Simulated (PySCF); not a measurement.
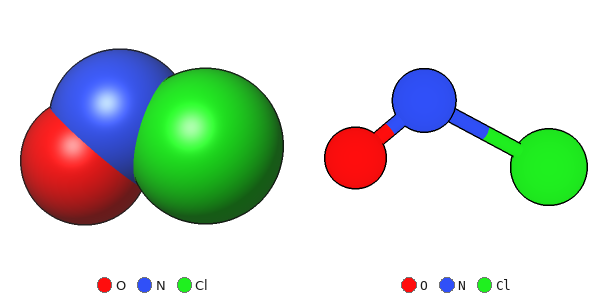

Both panels show the same species.

The geometry was computed by an optimisation with PBE0-D3(BJ)/def2-SVP. No frequency run is at hand to confirm it as a minimum.

Identify the structure.

Formula NClO. As SMILES it reads `O=NCl`. The point group is Cs. Coordination: 1 N bent.

Time and hardware: the PBE0-D3(BJ)/def2-SVP geometry optimisation behind this (3 atoms in its input) took 3.1 s of wall time on one thread of Arm Neoverse V1, with a peak memory of 0.26 GiB. The host was shared with other jobs.
